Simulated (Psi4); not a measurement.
**Single-point calculation, with input and output: SeO2**

SeO2 (selenium dioxide), computed with PBE/def2-SVP, RKS (Psi4 1.11).

The geometry comes from this level: GFN2-xTB.

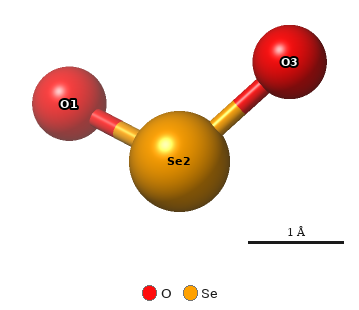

**Figure 1.** The input geometry (ball-and-stick view, seen at a tilt; atoms are numbered from 1 in the order of the input). Bond lengths as drawn: O–Se 1.57 Å.

### Input file (job.dat)
```
memory 1.6 GB

molecule mol {
  0 1
  O      0.451050    -1.230020     0.101400
  Se    -0.535420    -0.070350    -0.271180
  O      0.084370     1.300380     0.169780
  units angstrom
  symmetry c1
}

set {
  puream true
  scf_type direct
  dft_radial_points 99
  dft_spherical_points 590
  ints_tolerance 1e-12
  maxiter 60
}

energy('pbe/def2-SVP')
print_variables()
```

Machine: 1 thread of INTEL XEON PLATINUM @ 2.30GHz (Emerald Rapids), 24 GiB of memory available, shared host.

Run as:
```bash
psi4 job.dat job.out -n 1
```

### Log
```
Psi4 1.11 release

   => Loading Basis Set <=

    Name: DEF2-SVP
    Role: ORBITAL
    Keyword: BASIS

         ---------------------------------------------------------
                                   SCF
                              RKS Reference
                        1 Threads,   1525 MiB Core
         ---------------------------------------------------------

  ==> Geometry <==

    Molecular point group: c1
    Full point group: Cs

    Geometry (in Angstrom), charge = 0, multiplicity = 1:

       Center              X                  Y                   Z               Mass
    ------------   -----------------  -----------------  -----------------  -----------------
         O            0.792155500405    -1.194473415287    -0.000000000000    15.994914619570
         SE          -0.257338603165    -0.030284619269     0.000000000000    79.916521800000
         O            0.493603541075     1.345786597858    -0.000000000000    15.994914619570

  Running in c1 symmetry.

  Rotational constants: A =      0.89812  B =      0.32220  C =      0.23713 [cm^-1]
  Rotational constants: A =  26924.92207  B =   9659.42166  C =   7109.02941 [MHz]
  Nuclear repulsion =  196.889008916943112

  Charge       = 0
  Multiplicity = 1
  Electrons    = 50
  Nalpha       = 25
  Nbeta        = 25

  ==> Algorithm <==

  SCF Algorithm Type is DIRECT.
  DIIS enabled.
  MOM disabled.
  Fractional occupation disabled.
  Guess Type is SAD.
  Energy threshold   = 1.00e-06
  Density threshold  = 1.00e-06
  Integral threshold = 1.00e-12

  ==> Primary Basis <==

  Basis Set: DEF2-SVP
    Blend: DEF2-SVP
    Number of shells: 24
    Number of basis functions: 60
    Number of Cartesian functions: 65
    Spherical Harmonics?: true
    Max angular momentum: 2

  ==> DFT Potential <==

   => LibXC <=

    Version 7.1.2

   => Composite Functional: PBE <=

    PBE GGA Exchange-Correlation Functional

    Deriv               =              1
    GGA                 =           TRUE
    Meta                =          FALSE

    Exchange Hybrid     =          FALSE
    MP2 Hybrid          =          FALSE

   => Exchange Functionals <=

    1.0000     XC_GGA_X_PBE

   => Correlation Functionals <=

    1.0000     XC_GGA_C_PBE

   => LibXC Density Thresholds  <==

    XC_GGA_C_PBE:  1.00E-12
    XC_GGA_X_PBE:  1.00E-15

   => Molecular Quadrature <=

    Radial Scheme          =       TREUTLER
    Pruning Scheme         =           NONE
    Nuclear Scheme         =       TREUTLER

    Blocking Scheme        =         OCTREE
    BS radius alpha        =              1
    Pruning alpha          =              1
    Radial Points          =             99
    Spherical Points       =            590
    Total Points           =         164354
    Total Blocks           =           1284
    Max Points             =            256
    Max Functions          =             59
    Weights Tolerance      =       1.00E-15

   => Loading Basis Set <=

    Name: (DEF2-SVP AUX)
    Role: JKFIT
    Keyword: DF_BASIS_SCF

  Starting with a DF guess...

  ==> Integral Setup <==

  DFHelper Memory: AOs need 0.013 GiB; user supplied 0.888 GiB.
  SCF_SUBTYPE=INCORE selected. In-core MEM_DF algorithm will be used.
  Using in-core AOs.

  ==> MemDFJK: Density-Fitted J/K Matrices <==

    J tasked:                   Yes
    K tasked:                    No
    wK tasked:                   No
    Memory [MiB]:               909
    Algorithm:                 Core
    Schwarz Cutoff:           1E-12
    Mask sparsity (%):       0.6111
    Fitting Condition:        1E-10

   => Auxiliary Basis Set <=

  Basis Set: (DEF2-SVP AUX)
    Blend: DEF2-UNIVERSAL-JKFIT
    Number of shells: 110
    Number of basis functions: 420
    Number of Cartesian functions: 557
    Spherical Harmonics?: true
    Max angular momentum: 5

  Cached 100.0% of DFT collocation blocks in 0.230 [GiB].

  Minimum eigenvalue in the overlap matrix is 1.9726964667E-02.
  Reciprocal condition number of the overlap matrix is 5.8078864274E-03.
    Using symmetric orthogonalization.

  ==> Pre-Iterations <==

  SCF Guess: Superposition of Atomic Densities via on-the-fly atomic UHF (no occupation information).

   -------------------------
    Irrep   Nso     Nmo
   -------------------------
     A         60      60
   -------------------------
    Total      60      60
   -------------------------

  ==> Iterations <==

                           Total Energy        Delta E     RMS |[F,P]|

   @DF-RKS iter SAD: -2548.75264952180987   -2.54875e+03   0.00000e+00
   @DF-RKS iter   1: -2550.35266140389285   -1.60001e+00   3.22150e-02 ADIIS/DIIS
   @DF-RKS iter   2: -2549.91311975118106    4.39542e-01   3.55016e-02 ADIIS/DIIS
   @DF-RKS iter   3: -2550.79536756010884   -8.82248e-01   1.26283e-02 ADIIS/DIIS
   @DF-RKS iter   4: -2550.99374671771102   -1.98379e-01   3.50757e-03 ADIIS/DIIS
   @DF-RKS iter   5: -2551.00947257334155   -1.57259e-02   3.94734e-04 ADIIS/DIIS
   @DF-RKS iter   6: -2551.00926515819719    2.07415e-04   5.38862e-04 ADIIS/DIIS
   @DF-RKS iter   7: -2551.00969989582745   -4.34738e-04   1.07047e-04 ADIIS/DIIS
   @DF-RKS iter   8: -2551.00971801657352   -1.81207e-05   6.02981e-06 DIIS
   @DF-RKS iter   9: -2551.00971810335523   -8.67817e-08   1.39859e-06 DIIS
   @DF-RKS iter  10: -2551.00971810685360   -3.49837e-09   6.20665e-08 DIIS

  DF guess converged.

  ==> DirectJK: Integral-Direct J/K Matrices <==

    J tasked:                  Yes
    K tasked:                   No
    wK tasked:                  No
    Integrals threads:           1
    Screening Type:           CSAM
    Screening Cutoff:        1E-12
    Incremental Fock:           No

   @RKS iter  11: -2551.00967702904472   -2.55101e+03   6.07414e-07 DIIS
   @RKS iter  12: -2551.00967702944899   -4.04270e-10   1.81935e-07 DIIS
  Energy and wave function converged.

  ==> Post-Iterations <==

   Electrons on quadrature grid:
      Ntotal   =   50.0000003855 ; deviation = 3.855e-07

    Orbital Energies [Eh]
    ---------------------

    Doubly Occupied:

       1A   -452.154947     2A    -57.495612     3A    -51.660516
       4A    -51.658574     5A    -51.657896     6A    -18.781102
       7A    -18.781024     8A     -7.662191     9A     -5.654225
      10A     -5.653016    11A     -5.647820    12A     -2.094699
      13A     -2.092695    14A     -2.092163    15A     -2.088846
      16A     -2.086986    17A     -0.988666    18A     -0.894881
      19A     -0.567215    20A     -0.405579    21A     -0.396192
      22A     -0.394749    23A     -0.299135    24A     -0.271297
      25A     -0.271097

    Virtual:

      26A     -0.160250    27A      0.004511    28A      0.021926
      29A      0.183959    30A      0.373178    31A      0.407131
      32A      0.425029    33A      0.438850    34A      0.445218
      35A      0.473852    36A      0.607673    37A      0.736589
      38A      0.887297    39A      0.910013    40A      0.928760
      41A      0.960417    42A      0.964497    43A      1.050855
      44A      1.152300    45A      1.282200    46A      2.477464
      47A      2.486260    48A      2.489562    49A      2.490237
      50A      2.494933    51A      2.594978    52A      2.607909
      53A      2.691247    54A      2.741070    55A      2.779557
      56A      2.923418    57A      2.951612    58A      3.059526
      59A      3.278404    60A      3.463789

    Final Occupation by Irrep:
              A
    DOCC [    25 ]
    NA   [    25 ]
    NB   [    25 ]

  @RKS Final Energy: -2551.00967702944899

   => Energetics <=

    Nuclear Repulsion Energy =            196.8890089169431121
    One-Electron Energy =               -3939.5077980880523683
    Two-Electron Energy =                1295.4631445218992667
    DFT Exchange-Correlation Energy =    -103.8540323802389196
    Empirical Dispersion Energy =           0.0000000000000000
    VV10 Nonlocal Energy =                  0.0000000000000000
    Total Energy =                      -2551.0096770294489943

Computation Completed

Properties will be evaluated at   0.000000,   0.000000,   0.000000 [a0]

Properties computed using the SCF density matrix

 Multipole Moments:

 ------------------------------------------------------------------------------------
     Multipole            Electronic (a.u.)      Nuclear  (a.u.)        Total (a.u.)
 ------------------------------------------------------------------------------------

 L = 1.  Multiply by 2.5417464519 to convert [e a0] to [Debye]
 Dipole X            :         -3.9536885            2.9036772           -1.0500113
 Dipole Y            :         -0.4654759            0.3417162           -0.1237597
 Dipole Z            :          0.0000000           -0.0000000            0.0000000
 Magnitude           :                                                    1.0572796

 ------------------------------------------------------------------------------------

	total time  =          4 seconds =       0.07 minutes

  Variable Map:
  ----------------------------------------------------------------------------
  "CURRENT ENERGY"              =>   -2551.009677029449
  "CURRENT REFERENCE ENERGY"    =>   -2551.009677029449
  "DD SOLVATION ENERGY"         =>       0.000000000000
  "DFT FUNCTIONAL TOTAL ENERGY" =>   -2551.009677029449
  "DFT TOTAL ENERGY"            =>   -2551.009677029449
  "DFT VV10 ENERGY"             =>       0.000000000000
  "DFT XC ENERGY"               =>    -103.854032380239
  "GRID ELECTRONS ALPHA"        =>      25.000000192746
  "GRID ELECTRONS BETA"         =>      25.000000192746
  "GRID ELECTRONS TOTAL"        =>      50.000000385491
  "NUCLEAR REPULSION ENERGY"    =>     196.889008916943
  "ONE-ELECTRON ENERGY"         =>   -3939.507798088052
  "PCM POLARIZATION ENERGY"     =>       0.000000000000
  "PE ENERGY"                   =>       0.000000000000
  "SCF ITERATION ENERGY"        =>   -2551.009677029449
  "SCF ITERATIONS"              =>      12.000000000000
  "SCF TOTAL ENERGY"            =>   -2551.009677029449
  "TWO-ELECTRON ENERGY"         =>    1295.463144521899
  "XC GRID RADIAL POINTS"       =>      99.000000000000
  "XC GRID SPHERICAL POINTS"    =>     590.000000000000
  "XC GRID TOTAL POINTS"        =>  164354.000000000000

  Array Variable Map:
  ----------------------------------------------------------------------------
  "CURRENT DIPOLE"              =>      -1.050011271431 ... 0.000000000019 1 by 3
  "SCF DIPOLE"                  =>      -1.050011271431 ... 0.000000000019 1 by 3
  "SCF TOTAL ENERGIES"          =>   -2551.009677029045 ... -2551.009677029449 1 by 2

    Psi4 run time: 0:00:03.48
```

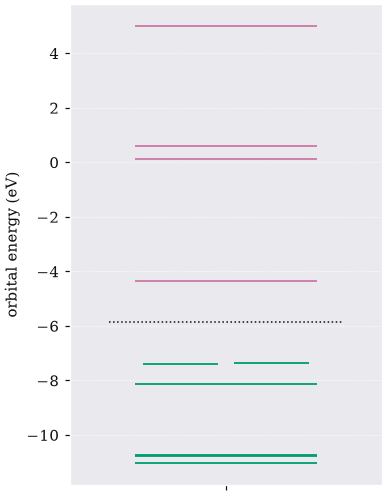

**Figure 2.** Orbital energies near the frontier; the dotted line parts filled from empty levels, and levels within 0.02 eV of each other stand side by side. Highest filled −7.38 eV, lowest empty −4.36 eV, 3.02 eV apart.

### Summary

- outcome: converged
- total energy: −2551.009677 hartree
- basis functions: 60
- HOMO: −7.38 eV
- LUMO: −4.36 eV
- dipole moment: 2.69 D
- wall time: 4.2 s
- peak memory: 0.47 GiB
